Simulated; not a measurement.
Mo wire along [100], 24 atoms a period: electronic bands.

Computed with an electronic-structure code: DFT PBE, plane waves, PAW; bands of a perfect wire; PAW set soft_1. Run with cutoff 420 eV, 1×1×26 k-mesh, Fermi-Dirac occupations, smearing width 0.05 eV, PAW set soft 1. The program's warnings: xc potential rough in thin density.

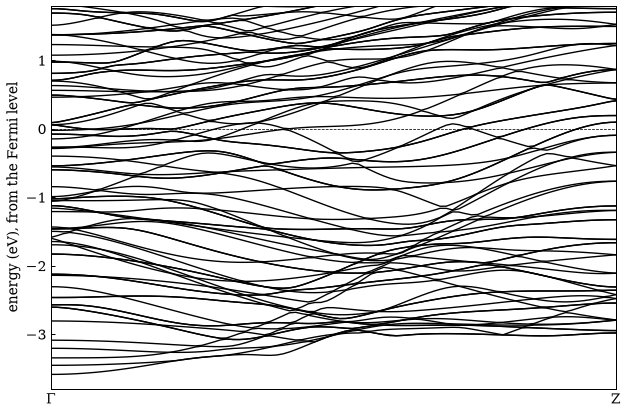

Electronic bands along the path.

**Question.** What does this show?

An even count of 336 valence electrons could fill 168 bands, but bands overlap in energy here, so the system is a metal. Of the bands kept, 12 cross the Fermi level on this path.

The run (SCF, bands and DOS, PBE, Mo, 24 atoms, k-mesh 1×1×26, cutoff 420 eV) took 2.3 min on 4 threads of Intel Xeon 6975P-C (Granite Rapids), shared host.

[Hosts, paths, dates, database ids (printed as entryN), source tags and the programs' standing remarks are cut or masked in the printed files.]
